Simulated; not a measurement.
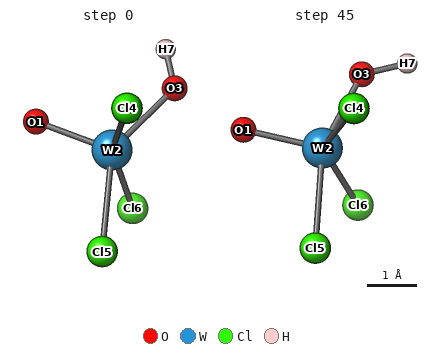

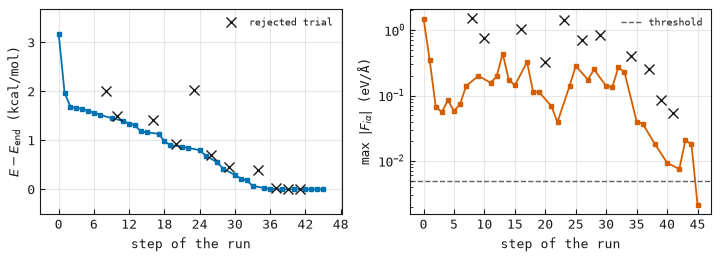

First and last geometry of a relaxation of WHO$_{2}$Cl$_{3}$, with the history of the run. A ball-and-stick model, seen from a free direction.

The start comes from PBE-D4/def2-SVP.

These are results of an electronic-structure code, RKS PBE0-D4/def2-TZVP, not measurements. Settings: force threshold 0.005 eV/Å; at most 150 steps.

Read the history and describe the run.

It converged. The largest move after the best rigid fit is that of O3, 0.68 Å. Largest moves by element: O 0.68 Å, H 0.64 Å, Cl 0.26 Å, W 0.13 Å. Some distances before and after: W2–Cl6 2.338 → 2.303 Å, W2–Cl4 2.334 → 2.303 Å, O1–W2 1.697 → 1.671 Å, W2–O3 1.891 → 1.866 Å. Among the angles between lasting bonds that change: Cl4–W2–Cl6 159.6° → 143.7°, O3–W2–Cl5 142.4° → 158.0°, O1–W2–O3 109.2° → 100.6°. Among other motions, groups turn about W2–O3 by about 170°. Over 34 accepted moves (45 points after the start) the energy falls by 3.18 kcal/mol. The largest force component goes from 1.5 to 0.0021 eV/Å. The line search rejected the trial steps at points 8, 10, 16, 20, 23, 26, 29, 34 and more of the run, counted from 0.

The PBE0-D4/def2-TZVP relaxation behind this (7 atoms in its input) needed 4.4 min (wall time) on 4 threads of Arm Neoverse V1. Launch command: `dft run in.yaml --threads 4 --pin off --events-out ev --progress --plain --max-ram 11315MiB`. The host was shared with other jobs. The program was a development build.
